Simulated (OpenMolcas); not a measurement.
## Excited-state calculation, with input and output: SF₂ (part 1 of 3)

System: SF₂ (sulfur difluoride).
Method: CASSCF/ANO-S-VDZP (OpenMolcas 26.06).

The geometry comes from this level: PBE0-D4/def2-TZVP.

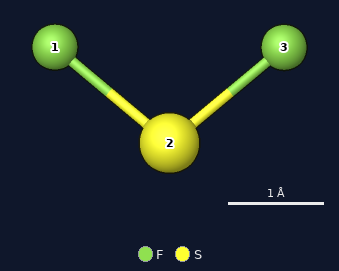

The input geometry (ball-and-stick view, seen at a tilt; atoms are numbered from 1 in the order of the input).

Input file
```
&GATEWAY
COORD = input.xyz
BASIS = ANO-S-MB
GROUP = NoSym
&SEWARD
&RASSCF
FILEORB = $CurrDir/step1.ScfOrb
SPIN = 1
NACTEL = 8 0 0
INACTIVE = 13
RAS2 = 6
CIROOT = 3 3 1
ORBLISTING = Nothing
>>> COPY $Project.RunFile RUNFIL1
>>> COPY $Project.RasOrb INPORB
&GATEWAY
COORD = input.xyz
BASIS = ANO-S-VDZP
GROUP = NoSym
RICD
&SEWARD
>>> COPY $Project.RunFile RUNFIL2
&EXPBAS
&RASSCF
FILEORB = $Project.ExpOrb
SPIN = 1
NACTEL = 8 0 0
INACTIVE = 13
RAS2 = 6
CIROOT = 3 3 1
ORBLISTING = Nothing
```

File input.xyz
```
3

F      0.440140     1.116450     0.365400
S     -0.601990     0.126530    -0.315250
F      0.161840    -1.242970    -0.050150
```

Launched with:
```bash
export MOLCAS_MEM=1860
pymolcas step2.inp > step2.log
```

Output
```
--- Start Module: gateway ---

                                              &GATEWAY

                       available to each process: 1.9 GB of memory, 1 thread

++    Symmetry information:
      ---------------------

                    Character Table for C1

                             E
                    a        1  x, y, xy, Rz, z, xz, Ry, yz, Rx, I
--

++    Basis set information:
      ----------------------

      Basis set label: F.ANO-S...2S1P.

      Electronic valence basis set:
      ------------------
      Associated Effective Charge   9.000000 au
      Associated Actual Charge      9.000000 au
      Nuclear Model: Point charge

      Shell  nPrim  nBasis  Cartesian Spherical Contaminant
         s      10       2        X
         p       6       1        X

      Basis set label: S.ANO-S...3S2P.

      Electronic valence basis set:
      ------------------
      Associated Effective Charge  16.000000 au
      Associated Actual Charge     16.000000 au
      Nuclear Model: Point charge

      Shell  nPrim  nBasis  Cartesian Spherical Contaminant
         s      13       3        X
         p      10       2        X

      Basis set label: F.ANO-S...2S1P.

      Electronic valence basis set:
      ------------------
      Associated Effective Charge   9.000000 au
      Associated Actual Charge      9.000000 au
      Nuclear Model: Point charge

      Shell  nPrim  nBasis  Cartesian Spherical Contaminant
         s      10       2        X
         p       6       1        X
--

++    Molecular structure info:
      -------------------------

                    ************************************************
                    **** Cartesian Coordinates / bohr, angstrom ****
                    ************************************************

     Center  Label                x              y              z                     x              y              z
        1      F1               0.831744       2.109785       0.690506              0.440140       1.116450       0.365400
        2      S2              -1.137596       0.239107      -0.595736             -0.601990       0.126530      -0.315250
        3      F3               0.305833      -2.348873      -0.094770              0.161840      -1.242970      -0.050150

                    ***************************************
                    *    InterNuclear Distances / bohr    *
                    ***************************************

               1 F1            2 S2            3 F3
    1 F1       0.000000
    2 S2       3.005354        0.000000
    3 F3       4.557726        3.005345        0.000000

                    *******************************************
                    *    InterNuclear Distances / angstrom    *
                    *******************************************

               1 F1            2 S2            3 F3
    1 F1       0.000000
    2 S2       1.590365        0.000000
    3 F3       2.411845        1.590360        0.000000
--

            Nuclear Potential Energy            113.60114102 au

--- Stop Module: gateway /rc=_RC_ALL_IS_WELL_ ---

--- Start Module: seward ---

                                              &SEWARD

                       available to each process: 1.9 GB of memory, 1 thread

               SEWARD will generate:
                  Multipole Moment integrals up to order  2
                  Kinetic Energy integrals
                  Nuclear Attraction integrals (point charge)
                  One-Electron Hamiltonian integrals
                  Velocity integrals
                  Orbital angular momentum around ( -0.2109   0.0443  -0.1105 )
                  Velocity quadrupole around ( -0.2109   0.0443  -0.1105 )
                  Two-Electron Repulsion integrals

                   Integrals are discarded if absolute value <: 1.00E-14
                   Integral cutoff threshold is set to       <: 1.00E-16

            Nuclear Potential Energy            113.60114102 au

      Basis set specifications :
      Symmetry species         a
      Basis functions           19

--- Stop Module: seward /rc=_RC_ALL_IS_WELL_ ---
--- Module seward spent 1 second ---

--- Start Module: rasscf ---

                                              &RASSCF

                       available to each process: 1.9 GB of memory, 1 thread

      Header of the ONEINT file:
      --------------------------

      OrdInt status: non-squared

      Cartesian coordinates in angstrom:
      -----------------------------------------------------
      No.  Label        X            Y            Z
      -----------------------------------------------------
       1   F1         0.44014000   1.11645000   0.36540000
       2   S2        -0.60199000   0.12653000  -0.31525000
       3   F3         0.16184000  -1.24297000  -0.05015000
      -----------------------------------------------------
      Nuclear repulsion energy =  113.60114102

++    Wave function specifications:
      -----------------------------

      Number of closed shell electrons          26
      Number of electrons in active shells       8
      Max number of holes in RAS1 space          0
      Max nr of electrons in RAS3 space          0
      Number of inactive orbitals               13
      Number of active orbitals                  6
      Number of secondary orbitals               0
      Spin quantum number                      0.0
      State symmetry                             1
--

++    Orbital specifications:
      -----------------------

      Symmetry species                           1
                                                 a
      Frozen orbitals                            0
      Inactive orbitals                         13
      Active orbitals                            6
      RAS1 orbitals                              0
      RAS2 orbitals                              6
      RAS3 orbitals                              0
      Secondary orbitals                         0
      Deleted orbitals                           0
      Number of basis functions                 19
--

++    CI expansion specifications:
      ----------------------------

      Number of CSFs                           105
      Number of spin combinations              120
      Number of determinants                   225
      Number of root(s) required                 3
      Root chosen for geometry opt.              3
      CI roots used                              1     2     3
      weights                                0.333 0.333 0.333
      highest root included in the CI            3
      max. size of the explicit Hamiltonian    105
--

++    Optimization specifications:
      ----------------------------

      RASSCF algorithm: Conventional
      Maximum number of macro iterations       200
      Maximum number of SX iterations          100
      Threshold for RASSCF energy            1.000E-08
      Threshold for max MO rotation          1.000E-01
      Threshold for max BLB element          1.000E-04
      Level shift parameter                  5.000E-01
      Make Quasi-Newton update
--

      The MO-coefficients are taken from the file:
      step1.ScfOrb
      Title: SCF orbitals

      Total molecular charge    0.00

      ************************************************************************************************************************
      *                                            Wave function control section                                             *
      ************************************************************************************************************************

                                         RASSCF iterations: Energy and convergence statistics
                                         ----------------------------------------------------

          iter iter root      energy       change     param      element    value   shift minimum  type update hh:mm:ss
 Nr of preliminary CI iterations:   1
        1   1   10    0  -596.03448448    0.00E+00  -4.42E-01*  13  18 1  5.52E-02*  0.00   0.00    SX    NO    0:00:00
        2   1    6    0  -596.05762186   -2.31E-02* -1.61E-01*  13  18 1 -1.67E-02*  0.00   0.00    SX    NO    0:00:00
        3   1    6    0  -596.06117216   -3.55E-03*  8.39E-02   12  19 1  9.39E-03*  0.00   0.00    SX    NO    0:00:00
        4   1    7    0  -596.06225225   -1.08E-03* -4.55E-02   12  19 1  6.43E-03*  0.00   0.00    SX    NO    0:00:00
        5   1    6    0  -596.06260019   -3.48E-04* -5.01E-02   12  19 1  3.95E-03*  0.00   2.25    LS   YES    0:00:00
        6   1    5    0  -596.06275550   -1.55E-04*  6.45E-03   12  19 1  1.20E-03*  0.00   1.14    QN   YES    0:00:00
        7   1    5    0  -596.06276230   -6.80E-06*  1.12E-03   13  18 1  4.29E-04*  0.00   1.28    QN   YES    0:00:00
        8   1    5    0  -596.06276326   -9.57E-07*  9.89E-04   13  18 1  1.31E-04*  0.00   1.28    QN   YES    0:00:00
        9   1    5    0  -596.06276341   -1.52E-07*  5.64E-04    9  18 1  5.90E-05   0.00   1.36    QN   YES    0:00:00
       10   1    4    0  -596.06276344   -3.50E-08*  5.78E-04    8  19 1 -3.06E-05   0.00   1.40    QN   YES    0:00:00
       11   1    4    0  -596.06276346   -1.57E-08*  4.87E-03   13  18 1 -1.39E-05   0.00   2.50    QN   YES    0:00:00
       12   1    5    0  -596.06276361   -1.56E-07* -7.19E-03    8  19 1  1.55E-04*  0.00   2.50    LS   YES    0:00:00
       13   1    5    0  -596.06276398   -3.65E-07*  1.05E-02    8  19 1  3.87E-04*  0.00   2.50    LS   YES    0:00:00
       14   1    5    0  -596.06276475   -7.73E-07* -1.29E-03    8  19 1  7.27E-04*  0.00   2.50    QN   YES    0:00:00
       15   1    6    0  -596.06276262    2.13E-06* -1.37E-01*   8  19 1  9.05E-04*  0.00  -0.50    QN   YES    0:00:00
       16   1    6    0  -596.06298685   -2.24E-04* -1.45E-01*  11  14 1 -1.28E-03*  0.00   2.50    LS   YES    0:00:00
       17   1    7    0  -596.06344225   -4.55E-04*  1.39E-01*  11  17 1  3.39E-03*  0.01   2.32    LS   YES    0:00:00
       18   1    8    0  -596.06376798   -3.26E-04*  1.82E-01*  11  17 1  7.22E-03*  0.01   1.28    QN   YES    0:00:00
       19   1    8    0  -596.06426970   -5.02E-04*  4.63E-02   11  17 1  7.63E-03*  0.02   1.21    QN   YES    0:00:00
       20   1    8    0  -596.06458999   -3.20E-04*  1.77E-02    9  18 1  2.39E-03*  0.02   1.14    QN   YES    0:00:00
       21   1    7    0  -596.06466709   -7.71E-05*  1.32E-02   13  18 1  1.70E-03*  0.02   1.49    QN   YES    0:00:00
       22   1    7    0  -596.06469098   -2.39E-05* -4.83E-03   13  18 1  8.66E-04*  0.02   1.18    QN   YES    0:00:00
       23   1    6    0  -596.06469336   -2.38E-06*  2.56E-03   13  18 1  9.26E-05   0.02   1.06    QN   YES    0:00:00
       24   1    5    0  -596.06469354   -1.77E-07* -3.45E-04   12  19 1 -2.73E-05   0.02   1.01    QN   YES    0:00:00
       25   1    5    0  -596.06469355   -1.09E-08* -9.39E-05   13  19 1 -1.35E-05   0.02   1.29    QN   YES    0:00:00
       26   1    4    0  -596.06469355   -1.83E-09   4.58E-05   13  19 1 -6.79E-06   0.02   1.36    QN   YES    0:00:00
      Convergence after 26 iterations
       27   1    4    0  -596.06469355   -4.04E-10   4.58E-05   12  18 1 -2.60E-06   0.02   1.36    QN   YES    0:00:00

      ************************************************************************************************************************
                                                      Wave function printout:
                       occupation of active orbitals, and spin coupling of open shells (u,d: Spin up or down)
      ************************************************************************************************************************

      Note: transformation to natural orbitals
      has been made, which may change the order of the CSFs.

      printout of CI-coefficients larger than  0.05 for root  1
      energy=    -596.207485
      conf/sym  111111     Coeff  Weight
             1  222200  -0.97395 0.94859
            17  2u220d   0.06097 0.00372
            31  220220   0.13899 0.01932
            52  202202   0.13906 0.01934

      printout of CI-coefficients larger than  0.05 for root  2
      energy=    -596.007240
      conf/sym  111111     Coeff  Weight
             2  222ud0  -0.90525 0.81948
             4  222u0d   0.32302 0.10434
             8  22ud20  -0.06534 0.00427
            10  22udud  -0.05209 0.00271
            19  2u2udd   0.05500 0.00302
            21  2u2d02   0.08206 0.00673
            23  u222d0   0.05603 0.00314
            25  u2220d   0.07811 0.00610
            33  220u2d   0.06322 0.00400
            43  u2d220  -0.14928 0.02228
            53  202ud2   0.11572 0.01339
            70  u2u2dd   0.05114 0.00262

      printout of CI-coefficients larger than  0.05 for root  3
      energy=    -595.979355
      conf/sym  111111     Coeff  Weight
             2  222ud0  -0.31258 0.09771
             4  222u0d  -0.90122 0.81219
             8  22ud20  -0.07096 0.00504
            18  2u2dud   0.07096 0.00503
            21  2u2d02  -0.14549 0.02117
            23  u222d0   0.11076 0.01227
            33  220u2d  -0.09825 0.00965
            43  u2d220  -0.08758 0.00767
            44  u2d2ud  -0.08688 0.00755
            53  202ud2   0.06959 0.00484
            70  u2u2dd  -0.07648 0.00585

      Natural orbitals and occupation numbers for root  1
      sym 1:   1.999504   1.952196   1.955480   1.995789   0.045995   0.051035

      Natural orbitals and occupation numbers for root  2
      sym 1:   1.962291   1.960608   1.952751   1.037128   1.006894   0.080327

      Natural orbitals and occupation numbers for root  3
      sym 1:   1.960194   1.972604   1.944685   1.039279   0.095469   0.987769

      ************************************************************************************************************************
      *                                                    Final results                                                     *
      ************************************************************************************************************************

++    Final optimization conditions:
      ------------------------------

      Average CI energy                            -596.06469355
      RASSCF energy for state  3                   -595.97935535
      Super-CI energy                                -0.00000000
      RASSCF energy change                           -0.00000000
      Max change in MO coefficients               3.187E-05
      Max non-diagonal density matrix element     4.584E-05
      Maximum BLB matrix element                 -2.598E-06
      (orbital pair  12,  18 in symmetry   1)
      Norm of electronic gradient            1.941E-02
--

      Final state energy(ies):
      ------------------------

::    RASSCF root number  1 Total energy:   -596.20748497
::    RASSCF root number  2 Total energy:   -596.00724035
::    RASSCF root number  3 Total energy:   -595.97935535
      Von Neumann Entropy (Root   1) =  0.32942
```

Run time: the OpenMolcas run behind this (3 atoms in its input) needed 11 s of wall time on one thread of Arm Neoverse N1. The host was shared with other jobs.
